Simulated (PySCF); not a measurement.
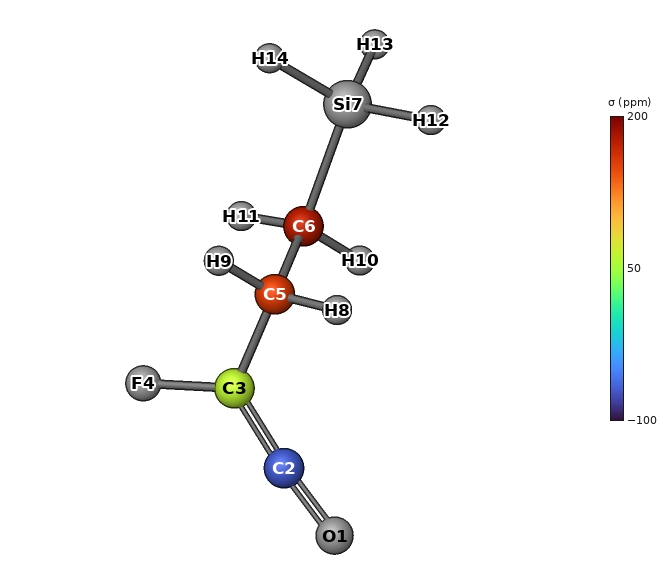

Atoms are coloured by their isotropic NMR shieldings (C only, the others grey). Computed geometry: GFN2-xTB optimisation. No frequency run is at hand to confirm it as a minimum. Properties computed with GIAO PBE0/pcSseg-1 NMR shielding, non-relativistic, gas phase (PySCF 2.14.0).

List the isotropic NMR shieldings of the C atoms.

```
atom  σ (ppm)
  C2    −67.2
  C3     62.8
  C5    155.1
  C6    175.0
```

The geometry is semi-empirical. Around Si such bond lengths and angles can be off by a tenth of an ångström or more and by several degrees, and values that hang on the shape move with them.

Cost: the PBE0/pcSseg-1 NMR shielding run behind this (14 atoms in its input) took 27 s of wall time on one thread of Arm Neoverse V1, with a peak memory of 0.75 GiB. The host was shared with other jobs.
